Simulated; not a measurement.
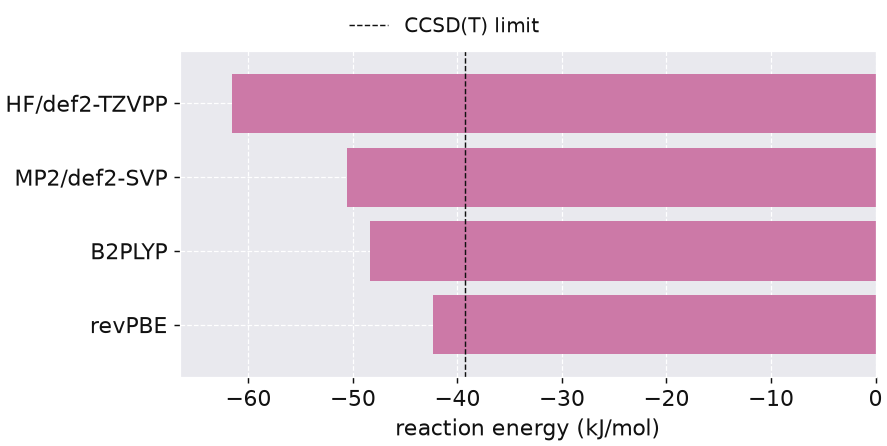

Electronic reaction energy of BH₂SeCl (ClB[SeH]) + HF (F) → BH₂SeF (FB[SeH]) + HCl (Cl) (SMILES in brackets) at several levels (functionals in def2-TZVPP unless a basis is named), isolated molecules at PBE0-D4 triple-zeta geometries, minima by their frequencies, no zero-point or thermal terms. The line is frozen-core CCSD(T) at the basis limit (MP2 extrapolated from triple and quadruple zeta, plus CCSD(T) less MP2 in a smaller set). B2PLYP holds a correlation term that converges slowly with the basis, so part of the distance to the limit is basis error. No dispersion term is added to B2PLYP. The distance of MP2/def2-SVP to the limit includes basis error. The limit lies 4.8 kJ/mol from CCSD(T)/def2-TZVPP, so the line itself is uncertain by a part of that.

### What do zero-point energy and temperature add?

Zero-point change −3.3 kJ/mol; at 298.15 K and 1 bar the CCSD(T) limit plus thermal terms gives an enthalpy of reaction of −43.0 and a free energy of −43.7 kJ/mol (harmonic PBE0-D4 modes, ideal gas).

### Give the values.

| level | kJ/mol | less CCSD(T) limit |
| --- | --- | --- |
| HF/def2-TZVPP | −61.6 | −22.4 |
| MP2/def2-SVP | −50.5 | −11.3 |
| B2PLYP | −48.4 | −9.1 |
| revPBE | −42.3 | −3.1 |
| CCSD(T) limit | −39.2 | 0.0 |

Caveats: no scalar relativity up to krypton; outer-core shells are correlated without core-valence functions, which makes the correlated values less sure.
